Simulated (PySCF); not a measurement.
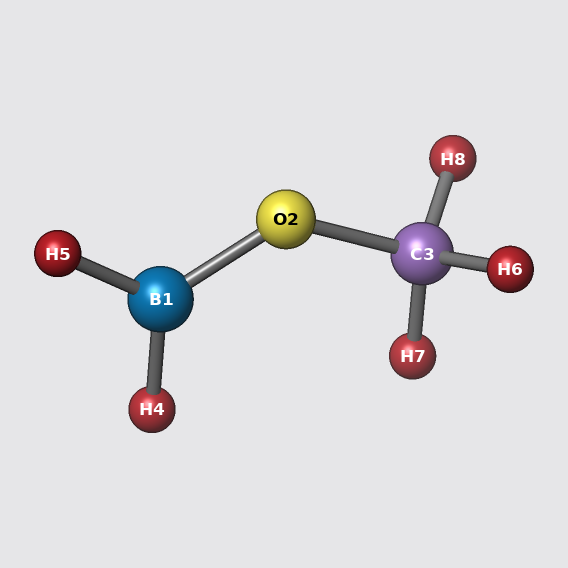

The computed structure is the end point of a GFN2-xTB optimisation. No frequency run is at hand to confirm it as a minimum. Method: delta-SCF UKS SCAN, pcX-2 on the ionised atom, pcseg-1 elsewhere, spin-free X2C (PySCF 2.14.0).

Give the core-electron binding energies (to vacuum) of B1 1s, O2 1s, C3 1s.

| atom | level | binding energy (eV) |
| --- | --- | --- |
| B1 | 1s | 196.5 |
| O2 | 1s | 539.2 |
| C3 | 1s | 292.7 |

The geometry is semi-empirical. Around B such bond lengths and angles can be off by a tenth of an ångström or more and by several degrees, and values that hang on the shape move with them.

Run time: the PySCF run behind this (8 atoms in its input) took 12 s (wall time) on one thread (processor not recorded).
